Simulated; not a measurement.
# A thicker film of AlP (110) from five thinner ones

In a field along its normal an insulating film takes a dipole p. Written as a length, p/(ε₀AE), it should grow by 1 − 1/ε for each ångström added.

Set-up. Plane waves with PAW datasets (the program's set soft_2), PBE; zincblende films relaxed at a bulk in-plane lattice constant near the measured one, then held in weak fields of both signs with a dipole correction (A is the cell's area, E the outer field).

| run | distance between the outer atoms (Å) | p/(ε₀AE) (Å) |
| --- | --- | --- |
| 5 units | 8.206 | 9.401 |
| 6 units | 10.185 | 11.141 |
| 8 units | 14.096 | 14.571 |
| 9 units | 16.051 | 16.287 |
| 12 units | 21.926 | 21.441 |
| 16 units | 29.757 | ? |

Q: Estimate the withheld value from the rows shown.

A least-squares line through the 5 rows shown has slope 0.8775 and intercept 2.2018; no row lies more than 0.002 Å off it. That slope means ε = 1/(1 − 0.8775) = 8.16. At 29.757 it gives 0.8775 × 29.757 + 2.2018 = 28.314 Å, beyond the rows fitted. Rounding and scatter of the rows alone allow about ±0.004 Å there.

The run itself gives 28.314 Å: a miss of 0.000 Å, or 0.0 % of the value. The length is met to within 1 %, though ε is more sensitive than the length: the two thickest films give ε = 8.17.

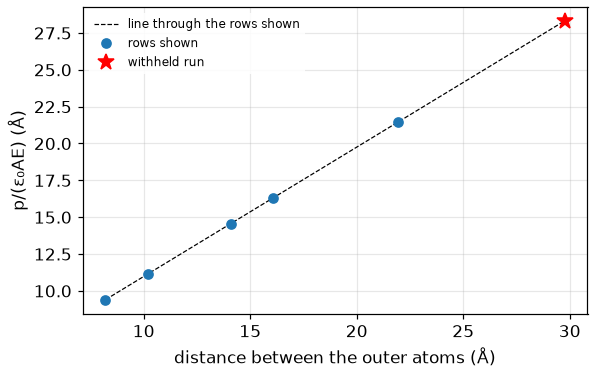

The fit and the withheld run.

**Limits.** This is the electronic response alone. A unit is one step of the cut along the normal (a plane, a pair of planes or a cell), and the layers relax along it, away from their bulk spacing where the functional's lattice constant differs from the one held.

Measured cost of this study's runs, whether or not they are used above (AlP), all on 8 threads of Arm Neoverse V1, shared host:

| run | level | atoms | k-mesh | cutoff | runs | wall time |
| --- | --- | --- | --- | --- | --- | --- |
| relaxation of atoms | PBE | 10 to 32 | 8×6×1 | 420 eV | 12 | 13 s to 3.5 min each |
| SCF | PBE | 10 to 32 | 8×6×1 | 420 eV | 17 | 6.4 to 57 s each |
| SCF and DOS | PBE | 32 | 8×6×1 | 420 eV | 1 | 54 s |
| SCF and bands | PBE | 2 | 10×10×10 | 420 eV | 1 | 0.93 s |
| align-bands (post-processing) | PBE | 32 | – | – | 2 | 0.06 to 0.08 s each |
| SCF | HSE06 | 2 | 6×6×6 | 420 eV | 1 | 2.3 s |
